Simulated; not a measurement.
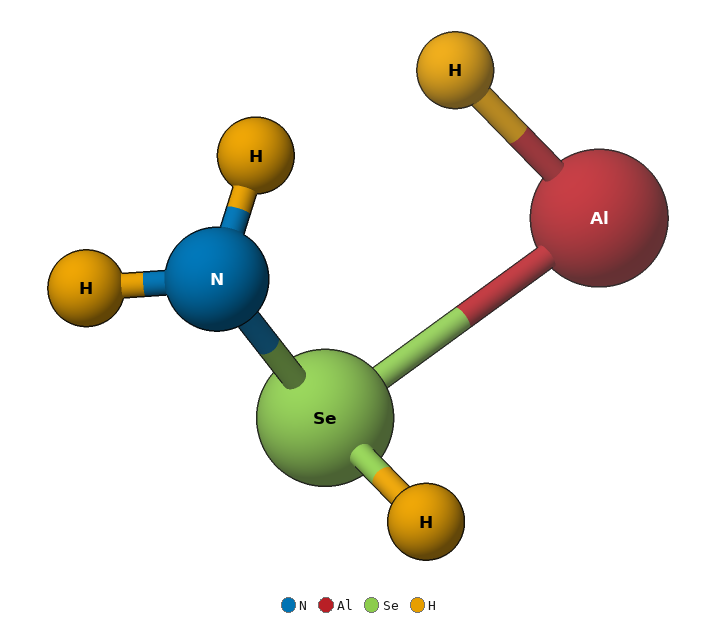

The geometry was computed by an optimisation with PBE0-D4/def2-TZVP. No frequency run is at hand to confirm it as a minimum. Level of theory: RKS PBE0-D4/def2-TZVPP.

Computed properties:

The species is AlH4NSe.
- HOMO energy (Kohn–Sham orbital): −5.34 eV
- LUMO energy (Kohn–Sham orbital): −1.54 eV
- HOMO–LUMO gap: 3.80 eV
- dispersion correction: −12.5 kJ/mol

Cost: the PBE0-D4/def2-TZVPP run behind this (7 atoms in its input) needed 3.3 s on 2 threads of Arm Neoverse V1. The host was shared, so the time is rough. The program was a development build.
